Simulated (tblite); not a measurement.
**Geometry relaxation, with input and output: C₃H₁₁NOSi₃ (part 1 of 2)**

System: C₃H₁₁NOSi₃.
Method: GFN2-xTB geometry optimisation, gas phase (tblite 0.8.0).

It belongs to a series of runs on one base structure; here: constitutional isomer.

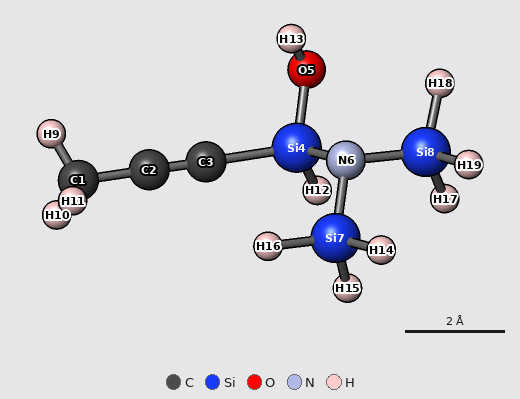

*The starting structure (ball-and-stick view, seen at a tilt; atoms are numbered from 1 in the order of the input).*

**The input**
```
{"job": {"kind": "relax", "xc": "GFN2-xTB", "basis": "xTB"}, "charge": 0, "multiplicity": 1}
C      3.906100    -0.267700     1.018800
C      2.466400     0.045900     0.898300
C      1.309000     0.287900     0.816700
Si    -0.529400     0.696000     0.647400
O     -0.700200     2.336700     0.692300
N     -1.194400     0.190700    -0.815500
Si    -0.975700    -1.474800    -1.013300
Si    -2.851200     0.497600    -0.828400
H      4.498400     0.649500     1.022200
H      4.103200    -0.808900     1.950600
H      4.226000    -0.885700     0.179000
H     -1.271800     0.107300     1.801800
H     -0.191700     2.797400     0.011400
H     -1.620800    -1.926900    -2.267700
H     -1.543800    -2.231500     0.133700
H      0.458800    -1.791000    -1.149900
H     -3.554200    -0.182500     0.290800
H     -3.112000     1.945900    -0.791700
H     -3.432500     0.023400    -2.109300
```

The first line tells a small driver script what to run in tblite; the rest is the geometry in Å.

Run on 1 CPU thread, shared host.

Launched with:
```bash
OMP_NUM_THREADS=1 python <driver script> task.json out
```

**What the program printed**
```
step      E/eV     max force
  0    -659.67857    3.140
  1    -659.75142    6.469
  2    -659.99590    0.969
  3    -660.02303    0.738
  4    -660.07463    0.453
  5    -660.11442    0.484
  6    -660.14145    0.380
  7    -660.15876    0.396
  8    -660.18285    0.403
  9    -660.21626    0.528
 10    -660.25518    0.451
 11    -660.28206    0.357
 12    -660.30132    0.352
 13    -660.31395    0.316
 14    -660.32249    0.251
 15    -660.33203    0.222
 16    -660.33986    0.193
 17    -660.34528    0.196
 18    -660.34939    0.175
 19    -660.35300    0.145
 20    -660.35667    0.169
 21    -660.36081    0.230
 22    -660.36505    0.232
 23    -660.36842    0.145
 24    -660.37041    0.084
 25    -660.37152    0.087
 26    -660.37255    0.084
 27    -660.37378    0.084
 28    -660.37509    0.091
 29    -660.37618    0.080
 30    -660.37694    0.063
 31    -660.37760    0.056
 32    -660.37834    0.058
 33    -660.37907    0.071
 34    -660.37963    0.053
 35    -660.38004    0.051
 36    -660.38050    0.056
 37    -660.38112    0.063
 38    -660.38182    0.068
 39    -660.38240    0.045
 40    -660.38282    0.049
 41    -660.38321    0.052
 42    -660.38371    0.059
 43    -660.38426    0.056
 44    -660.38471    0.049
 45    -660.38507    0.047
 46    -660.38547    0.062
 47    -660.38596    0.065
 48    -660.38649    0.061
 49    -660.38689    0.056
 50    -660.38713    0.035
 51    -660.38729    0.039
 52    -660.38746    0.040
 53    -660.38766    0.029
 54    -660.38783    0.032
 55    -660.38796    0.033
 56    -660.38806    0.024
 57    -660.38814    0.018
 58    -660.38821    0.026
 59    -660.38831    0.031
 60    -660.38843    0.040
 61    -660.38857    0.037
 62    -660.38868    0.025
 63    -660.38879    0.028
 64    -660.38892    0.034
 65    -660.38910    0.045
 66    -660.38931    0.042
 67    -660.38950    0.030
 68    -660.38966    0.034
 69    -660.38983    0.038
 70    -660.39006    0.055
 71    -660.39032    0.058
 72    -660.39055    0.041
 73    -660.39072    0.039
 74    -660.39088    0.041
 75    -660.39118    0.069
 76    -660.39168    0.087
 77    -660.39228    0.066
 78    -660.39261    0.045
 79    -660.39272    0.018
 80    -660.39277    0.018
 81    -660.39285    0.024
 82    -660.39296    0.030
 83    -660.39309    0.032
 84    -660.39318    0.015
 85    -660.39323    0.013
 86    -660.39326    0.019
 87    -660.39329    0.015
 88    -660.39334    0.015
 89    -660.39338    0.014
 90    -660.39341    0.011
 91    -660.39343    0.009
```

**Trajectory as extended XYZ (Å, eV, eV/Å), 12 of the 92 frames kept, from step=0 to step=91**
```
19
Properties=species:S:1:pos:R:3:forces:R:3 step=0 energy=-659.67857
C     3.9061   -0.2677    1.0188   -0.6710   0.1430   0.0470
C     2.4664    0.0459    0.8983    3.0520  -0.6630   0.2690
C     1.3090    0.2879    0.8167   -2.9100   0.5230  -0.4040
Si   -0.5294    0.6960    0.6474    1.6800   1.2530   2.3380
O    -0.7002    2.3367    0.6923    0.4450  -0.3670  -0.2640
N    -1.1944    0.1907   -0.8155    0.4640  -0.1650  -0.9660
Si   -0.9757   -1.4748   -1.0133    0.6260  -2.5000  -0.7830
Si   -2.8512    0.4976   -0.8284   -2.7840   0.8460  -0.5850
H     4.4984    0.6495    1.0222   -0.1430  -0.0280  -0.0120
H     4.1032   -0.8089    1.9506   -0.1460   0.0970  -0.1690
H     4.2260   -0.8857    0.1790   -0.1000   0.0300   0.0340
H    -1.2718    0.1073    1.8018    0.3380   0.4160  -0.2780
H    -0.1917    2.7974    0.0114   -0.3700  -0.1120   0.4310
H    -1.6208   -1.9269   -2.2677    0.0670   0.2060   0.3050
H    -1.5438   -2.2315    0.1337    0.1560   0.0930  -0.2730
H     0.4588   -1.7910   -1.1499   -0.2210   0.2170   0.1440
H    -3.5542   -0.1825    0.2908    0.0960   0.1750  -0.2340
H    -3.1120    1.9459   -0.7917    0.1660  -0.1910   0.1000
H    -3.4325    0.0234   -2.1093    0.2570   0.0280   0.3000
19
Properties=species:S:1:pos:R:3:forces:R:3 step=8 energy=-660.18285
C     3.8980   -0.2668    1.0191   -0.1940   0.0340  -0.0520
C     2.4862    0.0384    0.9043    0.1550  -0.0420  -0.0540
C     1.3145    0.2773    0.7734   -0.0630   0.0000  -0.1180
Si   -0.4692    0.7335    0.6887   -0.1240  -0.3740  -0.0830
O    -0.6344    2.3407    0.7410   -0.0830   0.1600   0.0830
N    -1.2746    0.0595   -0.7134    0.0200   0.1800  -0.1340
Si   -0.9287   -1.6130   -1.0654   -0.1170   0.1950   0.1310
Si   -2.9506    0.5462   -0.8722    0.2250  -0.2060   0.0560
H     4.4692    0.6622    1.0189    0.0450  -0.0800   0.0140
H     4.0731   -0.8065    1.9484    0.0840   0.0010  -0.0070
H     4.2029   -0.8862    0.1738    0.0540   0.0370   0.0740
H    -1.1918    0.2367    1.8447    0.0160   0.1200   0.3430
H    -0.2403    2.8467    0.0410    0.0330   0.2000  -0.1230
H    -1.6431   -1.9399   -2.3022    0.1490  -0.0210   0.0470
H    -1.5045   -2.3154    0.0864    0.0990  -0.3570  -0.0840
H     0.5235   -1.7800   -1.1312   -0.1110   0.0110  -0.0570
H    -3.6129   -0.1288    0.2472   -0.3110   0.0930  -0.0020
H    -3.0937    1.9983   -0.7692    0.0760  -0.0830  -0.0720
H    -3.4332    0.0063   -2.1464    0.0480   0.1330   0.0380
19
Properties=species:S:1:pos:R:3:forces:R:3 step=17 energy=-660.34528
C     3.8831   -0.2685    1.0076    0.0090  -0.0220  -0.0110
C     2.4748    0.0237    0.8622    0.1270  -0.0200  -0.0490
C     1.3057    0.2397    0.6755    0.0020   0.0650   0.0410
Si   -0.4629    0.7470    0.7347   -0.1290  -0.1470  -0.0100
O    -0.6014    2.3601    0.7667   -0.0910   0.1020  -0.0150
N    -1.3361   -0.0189   -0.5795   -0.1420  -0.0360  -0.0270
Si   -0.9314   -1.6543   -1.0387   -0.0070   0.0110   0.0440
Si   -2.9733    0.5252   -0.8578    0.0130  -0.0240   0.0240
H     4.4601    0.6555    1.0218   -0.0080   0.0170  -0.0300
H     4.0566   -0.7997    1.9415   -0.0080  -0.0380   0.0440
H     4.2210   -0.8906    0.1800    0.0380  -0.0070  -0.0230
H    -1.0664    0.4499    2.0239   -0.0410  -0.0750   0.1330
H    -0.3152    2.9248    0.0577    0.0360   0.0090  -0.1250
H    -1.5735   -1.9583   -2.3169   -0.0160   0.0810  -0.0110
H    -1.3973   -2.6127   -0.0293   -0.0210  -0.0030   0.0290
H     0.5173   -1.7505   -1.1534    0.0890   0.0470  -0.0210
H    -3.8676   -0.0124    0.1785    0.0030   0.0060  -0.0530
H    -3.0040    1.9856   -0.8032    0.0530   0.0160  -0.0240
H    -3.3992    0.0639   -2.1843    0.0930   0.0160   0.0850
19
Properties=species:S:1:pos:R:3:forces:R:3 step=25 energy=-660.37152
C     3.8841   -0.2777    0.9923    0.0000   0.0080  -0.0190
C     2.4761    0.0175    0.8278    0.0350   0.0040   0.0470
C     1.3053    0.2727    0.7029   -0.0010   0.0070   0.0050
Si   -0.4811    0.7421    0.7723   -0.0240  -0.0700   0.0040
O    -0.6577    2.3565    0.7223    0.0000   0.0130   0.0360
N    -1.3665   -0.0512   -0.5146   -0.0210   0.0100  -0.0060
Si   -0.9220   -1.6594   -1.0214   -0.0230   0.0410   0.0090
Si   -2.9792    0.5331   -0.8389    0.0400  -0.0350  -0.0240
H     4.4567    0.6492    1.0108    0.0000   0.0250  -0.0010
H     4.0421   -0.8039    1.9338   -0.0240  -0.0040  -0.0030
H     4.2532   -0.8991    0.1776   -0.0500  -0.0200  -0.0370
H    -1.0605    0.4361    2.0776    0.0100   0.0230   0.0120
H    -0.3164    2.8844    0.0065   -0.0070  -0.0480  -0.0430
H    -1.5642   -1.9039   -2.3127   -0.0130   0.0100   0.0000
H    -1.3860   -2.6469   -0.0366    0.0390   0.0050  -0.0170
H     0.5310   -1.7080   -1.1652   -0.0020   0.0100   0.0340
H    -3.9246    0.0016    0.1555    0.0360   0.0660  -0.0440
H    -2.9538    1.9963   -0.8245   -0.0140  -0.0410   0.0300
H    -3.3462    0.0698   -2.1785    0.0200  -0.0040   0.0180
19
Properties=species:S:1:pos:R:3:forces:R:3 step=33 energy=-660.37907
C     3.8791   -0.2773    0.9832   -0.0140   0.0090  -0.0230
C     2.4736    0.0279    0.8335   -0.0070  -0.0030   0.0410
C     1.3018    0.2801    0.7178   -0.0420  -0.0110   0.0110
Si   -0.4875    0.7332    0.7995   -0.0450  -0.0520   0.0170
O    -0.6649    2.3468    0.7197    0.0200   0.0140   0.0150
N    -1.3714   -0.0612   -0.4881   -0.0170   0.0160   0.0210
Si   -0.9176   -1.6570   -1.0184    0.0040   0.0360   0.0230
Si   -2.9709    0.5339   -0.8461    0.0270  -0.0070   0.0040
H     4.4574    0.6453    0.9982    0.0300   0.0190   0.0030
H     4.0353   -0.8086    1.9216    0.0180  -0.0090   0.0020
H     4.2269   -0.9000    0.1607   -0.0040  -0.0250  -0.0310
H    -1.0523    0.4481    2.1172    0.0030   0.0040  -0.0360
H    -0.3346    2.8290   -0.0328   -0.0210   0.0180  -0.0260
H    -1.5659   -1.8773   -2.3097    0.0060  -0.0170  -0.0140
H    -1.3549   -2.6688   -0.0504   -0.0090  -0.0180   0.0150
H     0.5348   -1.6819   -1.1473    0.0490  -0.0060  -0.0110
H    -3.9458    0.0416    0.1331   -0.0040  -0.0200   0.0090
H    -2.9394    1.9928   -0.8168    0.0010   0.0410  -0.0210
H    -3.3134    0.0626   -2.1878    0.0080   0.0100   0.0020
19
Properties=species:S:1:pos:R:3:forces:R:3 step=41 energy=-660.38321
C     3.8726   -0.2757    0.9718    0.0010  -0.0150   0.0060
C     2.4643    0.0351    0.8611    0.0240  -0.0170  -0.0210
C     1.2871    0.2626    0.7475   -0.0050   0.0120   0.0300
Si   -0.4983    0.7291    0.8210   -0.0100  -0.0360   0.0210
O    -0.6514    2.3447    0.7218   -0.0080   0.0060   0.0090
N    -1.3763   -0.0608   -0.4719    0.0150   0.0030   0.0160
Si   -0.9030   -1.6495   -1.0084   -0.0120   0.0140   0.0060
Si   -2.9673    0.5458   -0.8464    0.0410  -0.0310  -0.0070
H     4.4659    0.6381    0.9813   -0.0230   0.0220  -0.0260
H     4.0503   -0.8149    1.9011    0.0180  -0.0310   0.0310
H     4.1905   -0.8991    0.1370   -0.0010   0.0020  -0.0230
H    -1.0679    0.4461    2.1356   -0.0130   0.0220  -0.0210
H    -0.3712    2.7964   -0.0693   -0.0170   0.0270  -0.0050
H    -1.5493   -1.8722   -2.2998    0.0000  -0.0070  -0.0310
H    -1.3373   -2.6755   -0.0534    0.0030   0.0010   0.0280
H     0.5508   -1.6693   -1.1428    0.0130   0.0090   0.0030
H    -3.9505    0.0513    0.1234   -0.0070   0.0060   0.0050
H    -2.9323    2.0070   -0.8319    0.0000   0.0060   0.0010
H    -3.2865    0.0699   -2.1908   -0.0170   0.0060  -0.0210
```

Timing: the GFN2-xTB geometry optimisation behind this (19 atoms in its input) took 1.6 s of wall time on one thread of Arm Neoverse N1, with a peak memory of 0.18 GiB. The machine was shared, so the time is rough.
